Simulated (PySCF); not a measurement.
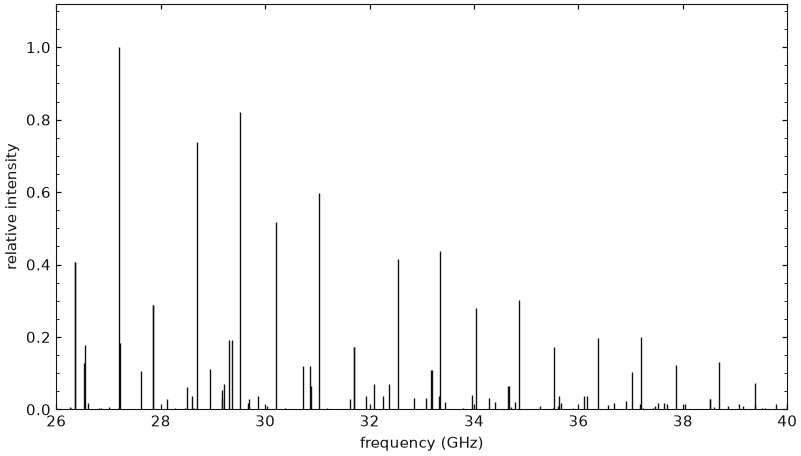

Simulated rotational absorption lines between 26 and 40 GHz at 1.5 K: rigid rotor with the equilibrium constants and dipole of one optimised conformer (PBE0-D3(BJ)/def2-SVP, PySCF), commonest isotopes; no centrifugal distortion, hyperfine structure, internal rotation or nuclear-spin weights; lines within 1 MHz of each other are summed.

Which molecule gives this spectrum?
A. C₆H₇NO, SMILES Nc1ccc(O)cc1
B. C₄H₁₀OSi, SMILES C/C=C/CO[SiH3]
C. C₄H₁₁NOSi₂, SMILES C[C@@H](C#N)O[SiH2]C[SiH3]

Option C. Rotational constants A, B, C = 1.918, 0.8620, 0.6347 GHz, |μa|, |μb|, |μc| = 1.02, 4.20, 0.18 D.

Known limits of this run: coarse grid, loose stop and no frequency check, small forces are noise and the end may be a saddle.

Timing: 3 timed runs behind this (PBE0-D3(BJ)/def2-SVP geometry optimisation; inputs of 15 to 19 atoms) needed 43 s to 4.6 min of wall time each, on one thread (processor not recorded).
